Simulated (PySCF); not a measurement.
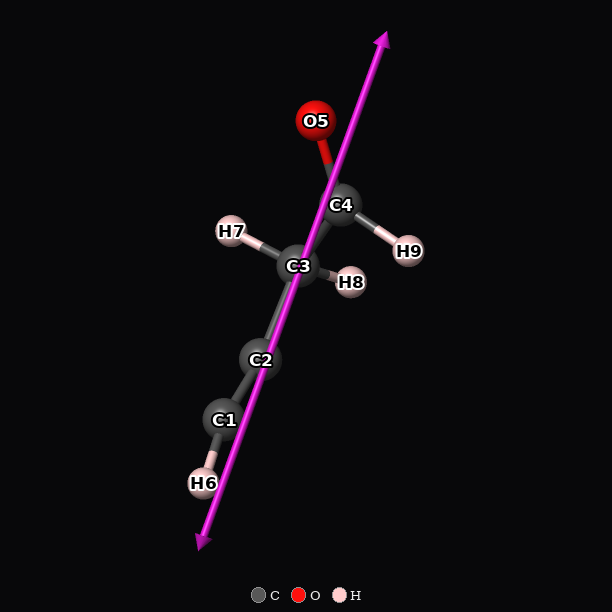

The double arrow shows the direction of the transition dipole to excited singlet state 3 (its length means nothing). Geometry: a frame of a GFN2-xTB molecular-dynamics simulation, not a minimum. Level of theory: TDDFT PBE0/def2-SVPD, vertical, gas phase, core orbitals frozen in the response (PySCF 2.14.0).

How is the transition polarised?

Close to the long direction C1···O5.

Give its energy, strength and character.

6.16 eV (201 nm), oscillator strength 0.034, mainly HOMO−2 → LUMO (weight 0.82); transition dipole 1.21 D.

The TDDFT PBE0/def2-SVPD run behind this (9 atoms in its input) took 9.7 s of wall time on one thread (processor not recorded).
